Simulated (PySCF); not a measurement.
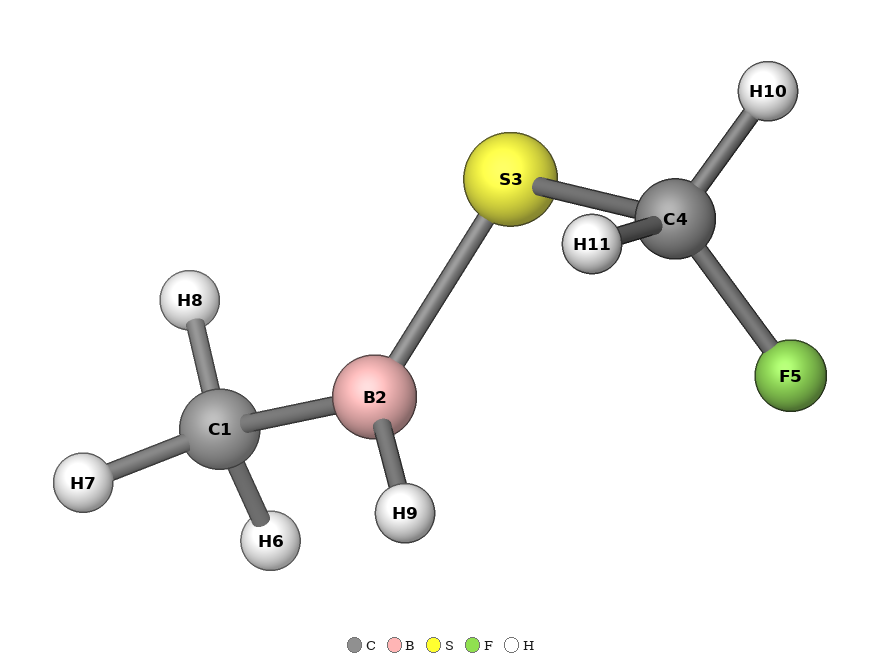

The geometry was computed by an optimisation with GFN2-xTB. No frequency run is at hand to confirm it as a minimum. Method: B3LYP/pcJ-1 indirect spin-spin coupling, non-relativistic, gas phase (PySCF 2.14.0). Isotopes: 11B, 13C, 19F, 1H, 33S.

Give the spin–spin coupling constants of these pairs, with the number of bonds between them: B2/S3, B2/H9, B2/C4, S3/F5, F5/H10, F5/H11, B2/H11.

```
   pair  bonds apart  J (Hz)
 B2, S3            1    −7.7
 B2, H9            1   147.8
 B2, C4            2    −1.3
 S3, F5            2    18.4
F5, H10            2    52.1
F5, H11            2    57.6
B2, H11            3     2.8
```

Density functionals are unreliable for couplings to fluorine, so those rows may be far off.

The geometry is semi-empirical. Around B such bond lengths and angles can be off by a tenth of an ångström or more and by several degrees, and values that hang on the shape move with them.

Run time: the B3LYP/pcJ-1 indirect spin-spin coupling run behind this (11 atoms in its input) needed 22 s of wall time on one thread of Arm Neoverse V1, with a peak memory of 0.81 GiB. The host was shared with other jobs.
